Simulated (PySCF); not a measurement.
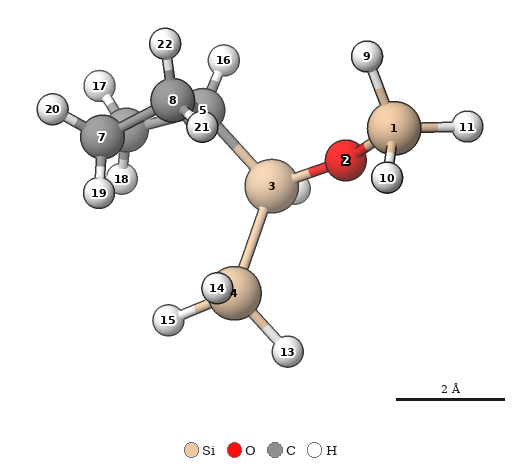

Fig. 1: The structure (ball-and-stick view, seen at a tilt; atoms are numbered from 1 in the order of the input). Bond lengths as drawn: C–C 1.53 to 1.54 Å, C–H 1.09 Å, C–Si 1.91 Å, H–Si 1.46 to 1.47 Å, O–Si 1.62 to 1.63 Å and Si–Si 2.31 Å.

**NMR shielding calculation of C₄H₁₄OSi₃**

System: C₄H₁₄OSi₃.
Method: GIAO OPBE/pcSseg-1 NMR shielding, non-relativistic, IEF-PCM tetrahydrofuran (PySCF 2.14.0).

The geometry comes from this level: GFN2-xTB. Figures and captions count atoms from 1; the log counts them from 0 in places.

Input:
```
{"job": {"xc": "OPBE", "basis": "pcSseg-1", "solvent": "tetrahydrofuran", "grid": 1, "kind": "nmr", "pop": false}, "charge": 0, "multiplicity": 1}
Si     2.449579     2.205625     0.322912
O      1.816782     1.064604    -0.631311
Si     0.790498    -0.135779    -1.048102
Si     1.362137    -2.022424     0.148763
C     -0.982255     0.470504    -0.698755
C     -2.065119    -0.614393    -0.848872
C     -2.158475    -0.709159     0.679194
C     -1.339344     0.582351     0.797483
H      1.393592     3.153278     0.677663
H      2.973364     1.540480     1.517029
H      3.499084     2.813387    -0.488213
H      0.965757    -0.191324    -2.509028
H      2.733356    -2.482322    -0.099842
H      1.258266    -1.869717     1.608116
H      0.489108    -3.154031    -0.192073
H     -1.192486     1.381590    -1.264146
H     -2.981450    -0.242655    -1.305860
H     -1.766331    -1.525877    -1.365710
H     -1.633607    -1.576495     1.076498
H     -3.162268    -0.680207     1.100373
H     -0.505911     0.559079     1.499769
H     -1.954687     1.452873     1.023264
```

The first line tells a small driver script what to run in PySCF; the rest is the geometry in Å.

Machine: 1 CPU thread, shared host.

Run as:
```bash
OMP_NUM_THREADS=1 python <driver script> task.json out
```

Log:
```
final grid: 79744 points
cycle   1  E = -1104.1103105298  dE =  5.609e-01  |g| = 9.224e-01  |ddm| = 4.301e+00
cycle   2  E = -1103.4732041819  dE =  6.371e-01  |g| = 1.944e+00  |ddm| = 3.306e+00
cycle   3  E = -1104.2752671078  dE = -8.021e-01  |g| = 2.155e-01  |ddm| = 2.763e+00
cycle   4  E = -1104.2828530160  dE = -7.586e-03  |g| = 1.311e-01  |ddm| = 3.527e-01
cycle   5  E = -1104.2869628362  dE = -4.110e-03  |g| = 2.202e-02  |ddm| = 1.368e-01
cycle   6  E = -1104.2870773460  dE = -1.145e-04  |g| = 7.813e-03  |ddm| = 3.504e-02
cycle   7  E = -1104.2870919399  dE = -1.459e-05  |g| = 2.361e-03  |ddm| = 1.111e-02
cycle   8  E = -1104.2870932341  dE = -1.294e-06  |g| = 5.506e-04  |ddm| = 2.587e-03
cycle   9  E = -1104.2870933090  dE = -7.495e-08  |g| = 1.430e-04  |ddm| = 8.080e-04
cycle  10  E = -1104.2870933143  dE = -5.230e-09  |g| = 3.469e-05  |ddm| = 2.020e-04
cycle  11  E = -1104.2870933145  dE = -2.412e-10  |g| = 1.527e-05  |ddm| = 4.484e-05
converged SCF energy = -1104.2870933145

GIAO shielding tensors (ppm)
atom      isotropic    diamagn.    paramagn.     s11        s22        s33       span
  0 Si     399.205     881.633    -482.428    359.348    366.062    472.206    112.859
  1 O      321.315     399.601     -78.286    226.490    353.749    383.707    157.217
  2 Si     364.925     881.574    -516.649    316.675    360.703    417.397    100.722
  3 Si     486.888     882.769    -395.881    473.135    489.496    498.035     24.900
  4 C      163.576     254.475     -90.899    153.960    158.850    177.919     23.959
  5 C      167.383     252.657     -85.274    156.391    161.702    184.056     27.664
  6 C      166.156     253.557     -87.400    151.547    166.300    180.621     29.074
  7 C      163.840     249.686     -85.846    153.288    157.081    181.150     27.862
  8 H       26.537      30.745      -4.208     22.527     25.793     31.292      8.765
  9 H       26.432      30.176      -3.744     22.843     25.273     31.180      8.337
 10 H       26.543      28.243      -1.700     22.768     24.560     32.302      9.534
 11 H       26.013      29.748      -3.736     22.796     24.662     30.580      7.783
 12 H       28.253      29.462      -1.209     24.895     25.806     34.057      9.162
 13 H       27.989      30.968      -2.978     24.987     26.599     32.382      7.395
 14 H       28.340      30.120      -1.779     24.514     26.906     33.600      9.086
 15 H       29.054      33.576      -4.522     25.216     27.716     34.231      9.015
 16 H       29.232      30.999      -1.767     25.933     26.658     35.105      9.172
 17 H       30.033      31.599      -1.566     26.039     28.657     35.402      9.363
 18 H       29.591      32.181      -2.590     25.999     29.509     33.265      7.266
 19 H       29.575      30.196      -0.620     25.867     26.305     36.554     10.687
 20 H       29.523      33.835      -4.312     26.111     28.411     34.047      7.936
 21 H       29.002      32.176      -3.174     25.949     26.763     34.293      8.344
```

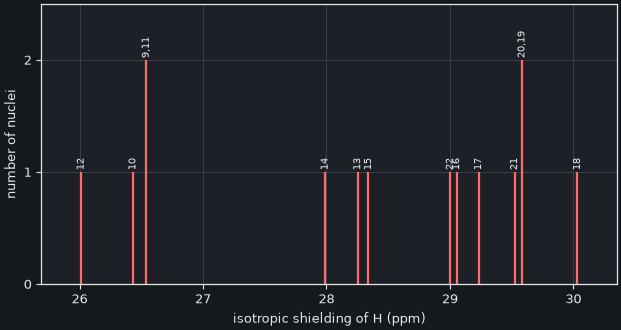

Fig. 2: Isotropic shieldings of the hydrogen nuclei in this fixed geometry, labelled by atom number; shielding grows to the right, so chemical shift grows to the left. The least shielded is H12 (26.0 ppm), the most shielded H18 (30.0 ppm).

Results in brief:

| quantity | value |
| --- | --- |
| outcome | converged |
| total energy | −1104.287093 hartree |
| HOMO | −6.21 eV |
| LUMO | −0.77 eV |
| dipole moment | 1.40 D |
| isotropic shielding, Si | 364.9 to 486.9 ppm |
| isotropic shielding, O | 321.3 ppm |
| isotropic shielding, C | 163.6 to 167.4 ppm |
| isotropic shielding, H | 26.0 to 30.0 ppm |
| wall time | 38 s |
| peak memory | 1.2 GiB |

Hardware: one thread of Intel Xeon at 2.8 GHz. The machine was shared with other jobs.
